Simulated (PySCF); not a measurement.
# C₆H₆N₂: runs on many settings, part 2 of 2

PySCF 2.14.0. Atoms count from 0. Earlier steps stand in the parts before.

### 4 NMR shieldings: B97-D/Sadlej pVTZ

What the job is given:

```
{"job": {"kind": "nmr", "xc": "B97-D", "basis": "Sadlej pVTZ", "pop": false}, "charge": 0, "multiplicity": 1}
C     -2.974798     0.738343     0.125123
C     -2.123113    -0.091127    -0.007234
C     -1.052412    -1.062264    -0.144091
N      0.239733    -0.423800    -0.132086
C      0.743956     0.393946     0.812931
C      2.003725     0.751848     0.393796
C      2.166652     0.089145    -0.829873
N      1.092068    -0.613337    -1.131712
H     -3.736361     1.451910     0.231349
H     -1.138672    -1.585747    -1.101114
H     -1.118801    -1.794571     0.672181
H      0.182834     0.657863     1.686685
H      2.702778     1.392259     0.890757
H      3.011734     0.095059    -1.488878
```

Level: GIAO B97-D/Sadlej pVTZ NMR shielding, non-relativistic, gas phase.

The log of the run:

```text
coarse grid: 12360 points
cycle   1  E = -341.3456288757  dE =  1.317e+00  |g| = 5.572e-01  |ddm| = 7.885e+01
cycle   2  E = -341.1495719633  dE =  1.961e-01  |g| = 1.046e+00  |ddm| = 2.035e+01
cycle   3  E = -341.4060264533  dE = -2.565e-01  |g| = 3.140e-01  |ddm| = 7.267e+00
cycle   4  E = -341.4297464015  dE = -2.372e-02  |g| = 1.044e-01  |ddm| = 2.309e+00
cycle   5  E = -341.4315224734  dE = -1.776e-03  |g| = 6.301e-02  |ddm| = 6.222e-01
cycle   6  E = -341.4324943699  dE = -9.719e-04  |g| = 1.372e-02  |ddm| = 3.497e-01
cycle   7  E = -341.4325397067  dE = -4.534e-05  |g| = 3.704e-03  |ddm| = 9.719e-02
cycle   8  E = -341.4325430582  dE = -3.352e-06  |g| = 8.189e-04  |ddm| = 2.975e-02
final grid: 121464 points
cycle   9  E = -341.4502033924  dE = -1.520e-04  |g| = 1.043e-02  |ddm| = 2.266e+00
cycle  10  E = -341.4501741059  dE =  2.929e-05  |g| = 1.417e-02  |ddm| = 4.096e-01
cycle  11  E = -341.4502156103  dE = -4.150e-05  |g| = 6.633e-03  |ddm| = 1.589e-01
cycle  12  E = -341.4502260807  dE = -1.047e-05  |g| = 1.659e-03  |ddm| = 3.954e-02
cycle  13  E = -341.4502266277  dE = -5.470e-07  |g| = 8.225e-04  |ddm| = 9.593e-03
cycle  14  E = -341.4502267894  dE = -1.618e-07  |g| = 2.245e-04  |ddm| = 3.165e-03
cycle  15  E = -341.4502268016  dE = -1.219e-08  |g| = 5.238e-05  |ddm| = 1.507e-03
cycle  16  E = -341.4502268023  dE = -6.733e-10  |g| = 1.669e-05  |ddm| = 4.421e-04
converged SCF energy = -341.4502268023

GIAO shielding tensors (ppm)
atom      isotropic    diamagn.    paramagn.     s11        s22        s33       span
  0 C      127.206     250.101    -122.895     67.623     70.683    243.312    175.689
  1 C      115.635     323.976    -208.341     25.212     31.513    290.180    264.968
  2 C      143.019     207.924     -64.905    120.740    130.473    177.846     57.106
  3 N       51.178      86.441     -35.263    -43.392     69.967    126.958    170.350
  4 C       66.876     374.308    -307.432     -2.139     58.589    144.177    146.316
  5 C       85.996     162.551     -76.555     14.080     80.698    163.210    149.130
  6 C       56.758     339.799    -283.041    -22.597     59.185    133.685    156.282
  7 N      -48.774     263.517    -312.291   -242.516    -53.316    149.509    392.025
  8 H       29.383      43.550     -14.167     23.268     25.322     39.560     16.291
  9 H       26.425      17.683       8.742     21.471     26.895     30.909      9.437
 10 H       26.748      11.527      15.221     22.901     25.990     31.352      8.450
 11 H       24.521      75.567     -51.046     22.422     23.430     27.710      5.288
 12 H       25.406      17.680       7.727     23.370     25.968     26.882      3.512
 13 H       24.463      49.665     -25.202     22.396     25.014     25.977      3.581
```

It took 1.9 min on 1 thread of Arm Neoverse N1, shared host; peak memory 0.76 GiB.

This run: δ C6 136.2, C4 126.1, C5 107.0, C1 77.3, H13 7.78, H11 7.72 ppm.

### 5 Nuclear shieldings: LDA/pcSseg-1

Settings changed since step 4:

```diff
@@ -1,2 +1,2 @@
-{"job": {"kind": "nmr", "xc": "B97-D", "basis": "Sadlej pVTZ", "pop": false}, "charge": 0, "multiplicity": 1}
+{"job": {"kind": "nmr", "xc": "LDA", "basis": "pcSseg-1", "pop": true}, "charge": 0, "multiplicity": 1}
 C     -2.974798     0.738343     0.125123
```

Level: GIAO LDA/pcSseg-1 NMR shielding, non-relativistic, gas phase.

The log of the run:

```text
coarse grid: 12360 points
cycle   1  E = -338.4143688964  dE =  1.292e+00  |g| = 6.472e-01  |ddm| = 3.789e+00
cycle   2  E = -338.1687812171  dE =  2.456e-01  |g| = 1.201e+00  |ddm| = 1.833e+00
cycle   3  E = -338.4821733804  dE = -3.134e-01  |g| = 3.881e-01  |ddm| = 1.349e+00
cycle   4  E = -338.5177194774  dE = -3.555e-02  |g| = 1.091e-01  |ddm| = 3.827e-01
cycle   5  E = -338.5193682288  dE = -1.649e-03  |g| = 7.081e-02  |ddm| = 1.094e-01
cycle   6  E = -338.5205714142  dE = -1.203e-03  |g| = 1.320e-02  |ddm| = 6.016e-02
cycle   7  E = -338.5206043891  dE = -3.297e-05  |g| = 6.173e-03  |ddm| = 1.396e-02
cycle   8  E = -338.5206121626  dE = -7.773e-06  |g| = 1.698e-03  |ddm| = 5.977e-03
final grid: 121464 points
cycle   9  E = -338.6156130383  dE = -4.329e-05  |g| = 5.000e-03  |ddm| = 3.013e-02
cycle  10  E = -338.6155921738  dE =  2.086e-05  |g| = 1.062e-02  |ddm| = 1.434e-02
cycle  11  E = -338.6156178097  dE = -2.564e-05  |g| = 2.499e-03  |ddm| = 1.087e-02
cycle  12  E = -338.6156192376  dE = -1.428e-06  |g| = 5.264e-04  |ddm| = 2.412e-03
cycle  13  E = -338.6156192599  dE = -2.231e-08  |g| = 4.414e-04  |ddm| = 6.902e-04
cycle  14  E = -338.6156193077  dE = -4.774e-08  |g| = 7.744e-05  |ddm| = 3.329e-04
cycle  15  E = -338.6156193089  dE = -1.203e-09  |g| = 2.473e-05  |ddm| = 7.210e-05
cycle  16  E = -338.6156193090  dE = -1.174e-10  |g| = 1.076e-05  |ddm| = 2.905e-05
converged SCF energy = -338.6156193090

GIAO shielding tensors (ppm)
atom      isotropic    diamagn.    paramagn.     s11        s22        s33       span
  0 C       98.965     257.057    -158.092     27.134     30.720    239.040    211.906
  1 C       94.019     265.407    -171.388     -9.126     -1.639    292.823    301.949
  2 C      137.443     245.037    -107.594    114.063    126.730    171.536     57.474
  3 N       28.159     330.361    -302.202    -76.968     53.897    107.549    184.517
  4 C       50.915     252.902    -201.987    -26.381     40.541    138.585    164.966
  5 C       65.587     260.479    -194.893    -13.193     56.426    153.527    166.720
  6 C       39.874     252.039    -212.165    -42.719     36.142    126.198    168.917
  7 N      -84.927     323.393    -408.321   -301.041    -88.172    134.431    435.472
  8 H       29.604      33.038      -3.434     24.705     25.090     39.017     14.312
  9 H       25.922      26.206      -0.284     20.798     26.307     30.662      9.864
 10 H       26.111      26.024       0.087     22.360     25.045     30.929      8.569
 11 H       23.635      32.493      -8.858     20.886     22.906     27.113      6.226
 12 H       24.705      31.341      -6.636     22.847     25.118     26.149      3.301
 13 H       23.941      29.582      -5.641     21.541     24.645     25.637      4.097
```

It took 35 s on 1 thread of Arm Neoverse N1, shared host; peak memory 0.68 GiB.

Key values: δ C6 143.4, C4 132.4, C5 117.7, C1 89.3, H11 7.64, H13 7.33 ppm.

### 6 Shielding tensors: PBE0/pcSseg-1 in benzene

Settings changed since step 5:

```diff
@@ -1,2 +1,2 @@
-{"job": {"kind": "nmr", "xc": "LDA", "basis": "pcSseg-1", "pop": true}, "charge": 0, "multiplicity": 1}
+{"job": {"kind": "nmr", "xc": "PBE0", "basis": "pcSseg-1", "solvent": "benzene", "pop": false, "scf": {"guess": "vsap"}}, "charge": 0, "multiplicity": 1}
 C     -2.974798     0.738343     0.125123
```

Method: GIAO PBE0/pcSseg-1 NMR shielding, non-relativistic, IEF-PCM benzene.

The log of the run:

```text
final grid: 121464 points
cycle   1  E = -335.0671733509  dE =  4.585e+00  |g| = 4.303e+00  |ddm| = 3.273e+01
cycle   2  E = -311.7171059710  dE =  2.335e+01  |g| = 9.721e+00  |ddm| = 3.341e+01
cycle   3  E = -339.4954633690  dE = -2.778e+01  |g| = 2.625e+00  |ddm| = 7.237e+00
cycle   4  E = -340.7794664559  dE = -1.284e+00  |g| = 1.303e+00  |ddm| = 2.724e+00
cycle   5  E = -341.1252177139  dE = -3.458e-01  |g| = 5.539e-01  |ddm| = 1.232e+00
cycle   6  E = -341.2063606060  dE = -8.114e-02  |g| = 1.654e-01  |ddm| = 5.284e-01
cycle   7  E = -341.2119937957  dE = -5.633e-03  |g| = 5.450e-02  |ddm| = 1.703e-01
cycle   8  E = -341.2125903075  dE = -5.965e-04  |g| = 1.682e-02  |ddm| = 5.139e-02
cycle   9  E = -341.2126462701  dE = -5.596e-05  |g| = 6.753e-03  |ddm| = 1.784e-02
cycle  10  E = -341.2126563809  dE = -1.011e-05  |g| = 1.535e-03  |ddm| = 6.301e-03
cycle  11  E = -341.2126567916  dE = -4.107e-07  |g| = 6.015e-04  |ddm| = 1.584e-03
cycle  12  E = -341.2126568730  dE = -8.140e-08  |g| = 1.390e-04  |ddm| = 5.429e-04
cycle  13  E = -341.2126568772  dE = -4.235e-09  |g| = 4.081e-05  |ddm| = 1.812e-04
cycle  14  E = -341.2126568775  dE = -3.472e-10  |g| = 1.718e-05  |ddm| = 4.023e-05
converged SCF energy = -341.2126568775

GIAO shielding tensors (ppm)
atom      isotropic    diamagn.    paramagn.     s11        s22        s33       span
  0 C      105.524     255.770    -150.246     34.903     38.195    243.474    208.571
  1 C      102.009     265.550    -163.541      1.372      8.065    296.589    295.217
  2 C      143.507     242.290     -98.783    122.307    133.145    175.069     52.762
  3 N       34.046     330.099    -296.053    -75.699     54.357    123.481    199.180
  4 C       53.592     251.810    -198.218    -24.905     41.446    144.234    169.139
  5 C       73.504     260.153    -186.649     -3.625     64.423    159.715    163.340
  6 C       45.098     251.870    -206.772    -41.663     42.486    134.472    176.135
  7 N      -76.160     322.274    -398.434   -292.179    -84.057    147.757    439.936
  8 H       29.643      33.458      -3.814     24.498     24.884     39.548     15.051
  9 H       26.441      26.418       0.023     21.108     26.759     31.455     10.347
 10 H       26.610      26.113       0.497     22.784     25.360     31.685      8.902
 11 H       23.813      32.399      -8.585     20.848     23.325     27.267      6.419
 12 H       25.061      31.867      -6.807     22.904     25.428     26.850      3.946
 13 H       24.143      29.910      -5.768     21.679     25.029     25.721      4.042
```

Run time: 37 s. Hardware: 1 thread of Arm Neoverse N1, shared host; peak memory 0.93 GiB.

This run: δ C6 142.2, C4 133.7, C5 113.8, C1 85.3, H11 7.89, H13 7.56 ppm.

### 7 Side by side: NMR shifts

Shifts (ppm) of some atoms, chosen among heavy atoms and hydrogens apart, with basis size and wall time:

```
                     run     C5    C1    C0   H13    H8     N7     N3  functions     time
         revPBE/pcSseg-0  115.9  83.0  80.9  7.08  1.94  350.9  216.1         84     24 s
       B97-D/Sadlej pVTZ  107.0  77.3  65.8  7.78  2.86  317.3  217.3        246  1.9 min
            LDA/pcSseg-1  117.7  89.3  84.3  7.33  1.67  358.9  245.8        166     35 s
PBE0/pcSseg-1 in benzene  113.8  85.3  81.8  7.56  2.06  345.3  235.1        166     37 s
```

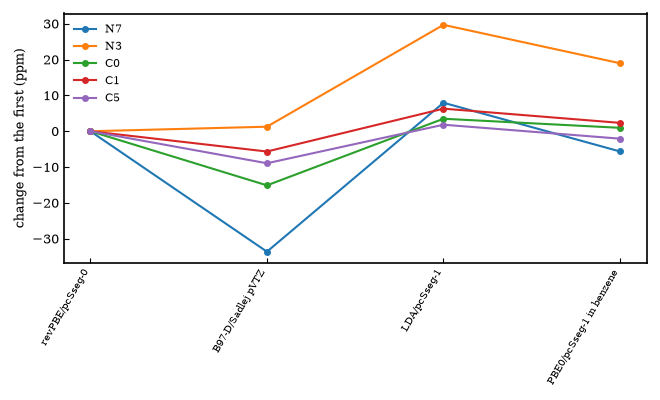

How five of the tabulated atoms move from run to run.

### 8 What came out

The summary covers parts 1 to 2.

| quantity | value |
| --- | --- |
| lowest singlet (PBE0/pcseg-1) | 6.56 eV (189 nm), f = 0.104 |
| lowest triplet | 4.81 eV |
| 13C shifts against TMS (revPBE/pcSseg-0) | 142.3, 132.4, 115.9, 83.0, 80.9, 46.6 ppm |
| 1H shifts against TMS (revPBE/pcSseg-0, means over atoms taken as alike) | 7.24, 7.08, 6.21, 5.11, 1.94 ppm |
| 15N shifts against NH3 (revPBE/pcSseg-0) | 350.9, 216.1 ppm |
| potential on the surface of density 0.002 e/bohr³, 1st and 99th percentile | -2.00 V and 1.50 V |
| range of the shift of N7 | 317.3 to 358.9 ppm |

What this shows: Single values in the summary come from the first sound run of each kind (PBE0/pcseg-1; revPBE/pcSseg-0), which need not be the best level. The first singlet state (HOMO−1→LUMO 0.51, HOMO−2→LUMO+1 0.13) lies at 6.56 eV and is bright. The lowest triplet lies 1.75 eV below the lowest singlet (triplets in Tamm-Dancoff, singlets in full TDDFT). The basis of PBE0/pcseg-1 has no diffuse functions, so Rydberg states are missing and the high states are unreliable. At revPBE/pcSseg-0: Shielding is most anisotropic at N7 (span 464 ppm, paramagnetic term -407 ppm). NICS(1)zz of -29 ppm above the planar ring from N3 marks a diatropic (aromatic) ring current. At revPBE/pcSseg-0, counted by nearest atom on the grid, the HOMO lies on N7 33 %; C4 33 %, the LUMO on N7 19 %; C4 19 %. Across the 4 runs the shift of N7 moves most, between 317.3 (B97-D/Sadlej pVTZ) and 358.9 ppm (LDA/pcSseg-1). Each shift counts from a reference computed in the same medium, and that reference moves with the solvent too, so shifts and shieldings show the solvent's effect differently.
